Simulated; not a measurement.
# RbZr$_{2}$P$_{3}$: what the fields show

The calculation's input:

```
crystal:
  lattice:
    - [3.0773980249, -6.2027997708, 0.0456390969]
    - [3.1106320713, 6.2196299008, -0.0125278003]
    - [0.0371954893, -0.0330898071, 6.9034639124]
  atoms:
    - { symbol: Rb, position: [0.4606090644, 0.4693828375, -0.0084104524] }
    - { symbol: Zr, position: [-0.0019556343, 0.5086392461, 0.2823876717] }
    - { symbol: Zr, position: [0.471883181, -0.0166660478, 0.2417404254] }
    - { symbol: P, position: [0.1652618947, 0.8324639185, 0.0020084343] }
    - { symbol: P, position: [0.8405734503, 0.1329238351, 0.0057372924] }
    - { symbol: P, position: [0.0177886269, 0.0186066279, 0.2357691041] }
    - { symbol: Rb, position: [0.5040275196, 0.4781930941, 0.5227332903] }
    - { symbol: Zr, position: [0.0115535637, 0.5200536625, 0.7395248415] }
    - { symbol: Zr, position: [0.4919798512, -0.028283651, 0.7327191123] }
    - { symbol: P, position: [0.1572190434, 0.8467298558, 0.4959230011] }
    - { symbol: P, position: [0.8507339338, 0.1696519173, 0.5081800023] }
    - { symbol: P, position: [-0.0261389722, 0.0138073282, 0.7646805602] }
kpoints:
  mp_grid: { grid: [4, 4, 4] }
hamiltonian:
  xc: pbesol
scf:
  occupations: { method: fermi_dirac, width: 0.05 }
relax:
  f_tol: 0.01
  cell: {}
  max_steps: 120
output:
  write_density: true
  write_potential: true
  elf: true
  volumetric_format: npy
```

Below, planes, directions and counts refer to the conventional cell (a = 6.05 Å, b = 13.65 Å, c = 7.00 Å, α = 90.02°, β = 90.00°, γ = 90.00°).

The fields are those of the relaxed geometry.

Space group Cmcm (the run itself found P1); a cell that goes back to a database of computed crystals (as listed there, or changed since), not necessarily the ambient phase; started from the CeAl2Cu3-65 prototype, which need not be the ambient phase; changed on purpose from its base cell (shaken).

These are results of an electronic-structure code, DFT, PBEsol, plane waves, PAW, not measurements.

In a PAW calculation such maps are meaningful between the atoms, not at the nuclei.

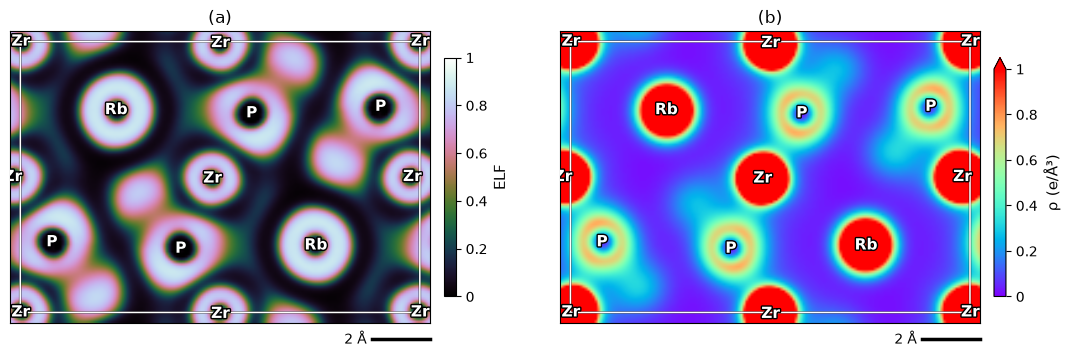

Figure 1. (a) ELF; (b) valence pseudo-density on the (101) plane of the conventional cell.

**Describe what can be read from this map.**

- The section cuts through Rb, Zr and P sites.
- Zr–P (2.61 Å): the density is about 0.37 e/Å³ at the midpoint; the ELF peaks at about 0.80 in the valence shell of P, 0.8 Å from its nucleus, and is about 0.30 at the midpoint.
- Between the atoms the lowest density in this plane is 0.02 e/Å³.
- The features right at Rb and Zr lie inside the PAW spheres, where the map follows smoothed inner orbitals and isn't to be read closely.

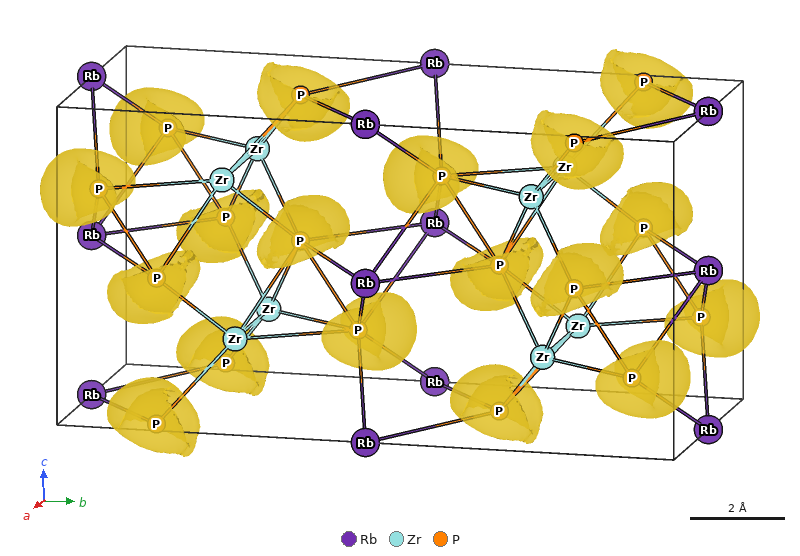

Figure 2. Isosurface of the ELF at 0.8 (yellow), seen slightly off an axis. Core shells and regions of very low density are left out. Sticks mark near contacts.

**Where are the electrons localised?**

The ELF exceeds this value in twelve regions wrapped around P (the valence shell of each), counted in one cell of 24 atoms. Any copies at cell faces, edges or corners count once. Along the contacts the grid gives the following. P–P (2.29 Å): the ELF peaks at about 0.75 between the atoms.

Time and hardware: the PBEsol relaxation behind this (12 atoms in its input) took 69 s of wall time on one NVIDIA H100 GPU, with 2 threads of AMD EPYC 7R13 (Zen 3). The host was shared, and the program was a development build.
